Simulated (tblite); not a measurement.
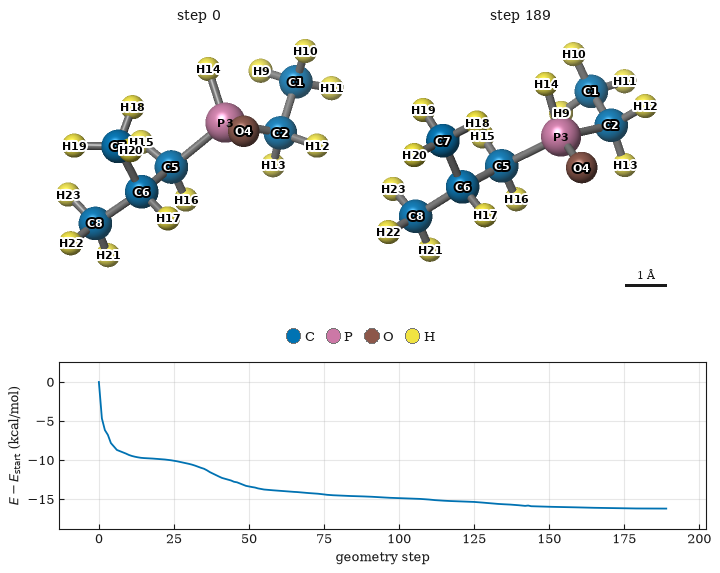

First and last geometry of a relaxation of C6H15OP, with the history of the run. A ball-and-stick model, seen from a free direction.

Level of theory: GFN2-xTB geometry optimisation, gas phase (tblite). 

Q: What do the curves and the structures tell?

A: It converged. H10 moves most after the best rigid fit: 1.47 Å. By element the largest moves are H 1.47 Å, O 0.99 Å, C 0.74 Å, P 0.61 Å. Among the contacts that change: C2–H12 1.134 → 1.095 Å, P3–O4 1.504 → 1.465 Å, C6–C8 1.496 → 1.526 Å, P3–C5 1.803 → 1.832 Å. Among the angles between lasting bonds that change: P3–C2–H13 113.5° → 106.8°, C6–C5–H15 106.1° → 111.1°, C5–C6–H17 112.3° → 107.5°. Among other motions, groups turn about C2–P3 by about 60°, C6–C7 by about 60°, P3–C5 by about 25°. The energy falls by 16.2 kcal/mol in 189 geometry steps.

| step | E − E(0), kcal/mol |
| --- | --- |
| 0 | 0.00 |
| 1 | -4.66 |
| 2 | -6.15 |
| 3 | -6.77 |
| 4 | -7.81 |
| 5 | -8.25 |
| 6 | -8.69 |
| 7 | -8.85 |
| 8 | -9.00 |
| 9 | -9.15 |
| 10 | -9.33 |
| 19 | -9.83 |
| 29 | -10.39 |
| 38 | -11.73 |
| 48 | -13.13 |
| 57 | -13.82 |
| 67 | -14.11 |
| 76 | -14.43 |
| 85 | -14.60 |
| 95 | -14.77 |
| 104 | -14.91 |
| 114 | -15.16 |
| 123 | -15.31 |
| 132 | -15.57 |
| 142 | -15.85 |
| 151 | -15.97 |
| 161 | -16.06 |
| 170 | -16.13 |
| 180 | -16.18 |
| 189 | -16.19 |
